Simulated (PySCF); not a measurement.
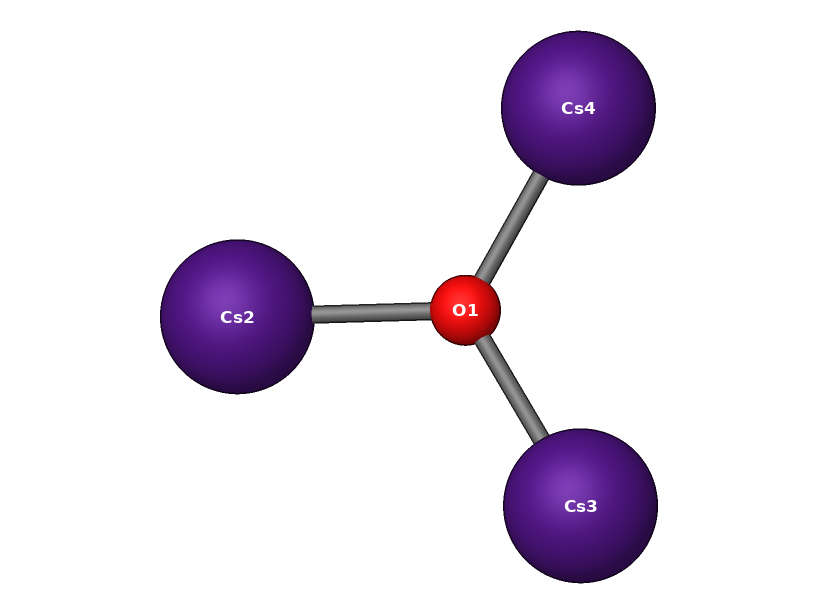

The questions are on atomic polar tensor charges. State: charge +1, singlet. Computed geometry: PBE0/def2-TZVP with core potentials optimisation. Method: RKS-based PBE0, O def2-TZVP, Cs def2-TZVP with ECP46; scalar-relativistic core potentials; density fitting (PySCF 2.14.0).

Give the atomic polar tensor charges atom by atom.

```json
{"atom": "O1", "value (e)": "−1.82"}
{"atom": "Cs2", "value (e)": "0.94"}
{"atom": "Cs3", "value (e)": "0.94"}
{"atom": "Cs4", "value (e)": "0.94"}
```

The PySCF run behind this (4 atoms in its input) needed 30 s (wall time) on 4 threads (processor not recorded).
